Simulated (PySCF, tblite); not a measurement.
# C3H7OS radical: geometry, infrared bands and EPR parameters

What infrared bands and EPR parameters should C3H7OS radical (`[CH2]C[S@@](C)=O`) show?

The runs use tblite 0.8.0 and PySCF 2.14.0, with density-fitted response routines of our own; the level of theory stands in each step. All values are computed, except where a source is named. Atoms are numbered from 0 throughout.

## (1) The starting structure

12 atoms, charge 0, multiplicity 2; geometry from: force field or distance geometry start.

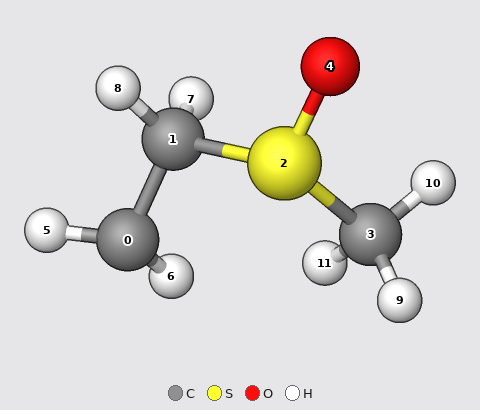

As it starts; carbon grey, sulfur yellow, oxygen red, hydrogen white, atoms numbered; sticks join atoms by distance.

## (2) Relaxing the molecule with GFN2-xTB

The job: settings as JSON, then the geometry in Å.

```
{"job": {"kind": "relax", "xc": "GFN2-xTB", "basis": "xTB"}, "charge": 0, "multiplicity": 2}
C      1.663300     0.484400     0.149300
C      0.876000    -0.720200    -0.280100
S     -0.571800    -0.839400     0.776200
C     -1.523500     0.681200     0.500000
O     -1.362200    -2.085100     0.492000
H      2.709900     0.394200    -0.185900
H      1.190800     1.413000    -0.203100
H      0.608800    -0.568000    -1.343900
H      1.481500    -1.665700    -0.263200
H     -1.809000     1.104700     1.479300
H     -2.419000     0.418600    -0.101900
H     -0.843700     1.381600     0.014200
```

The run is started by

```bash
OMP_NUM_THREADS=1 python probes_run.py task.json out
```

One launch serves the whole session: the jobs run in the order shown.

**Question.** This job is followed by: GFN2-xTB harmonic vibrations, gas phase; UKS B3LYP, pcH-1 on C H O S, non-relativistic, mean-field spin-orbit, GIAO. What will the session give for the following? strongest single infrared mode (GFN2-xTB); zero-point energy (GFN2-xTB); g(iso) (B3LYP); ⟨S²⟩; largest a(iso); surface potential, least and greatest.

As calculated:

| quantity | value |
| --- | --- |
| strongest single infrared mode (GFN2-xTB) | 1099 cm⁻¹, 179 km/mol |
| zero-point energy (GFN2-xTB) | 56.6 kcal/mol |
| g(iso) (B3LYP) | 2.01119 |
| ⟨S²⟩ | 0.754 (exact 0.75) |
| largest a(iso) | 1H on H10, 43.1 MHz |
| surface potential, least and greatest | -1.46 V and 1.33 V |

Relaxing lowered the energy by 1.291 eV in 138 steps; the close pair that moved most is C1–S2, from 1.796 to 3.872 Å. No mode is imaginary among the 30: a minimum at this level. The strongest single mode, at 1099 cm⁻¹, moves mainly O4 and S2. Unscaled tight-binding wavenumbers are off by several per cent, some by more. Its intensities can rank the bands wrongly. The structure rearranged or came apart on optimisation; the results belong to the end geometry, not to the formula as drawn. The largest spin populations lie on S2 (0.54 e), O4 (0.45 e). The isotropic g lies 8.9 ppt above the free-electron value.

Wall time with 12 atoms in the input: PySCF, 46 s, on one thread of Intel Xeon at 2.7 GHz. Time covers all that its run computed. The hosts were shared with other jobs.
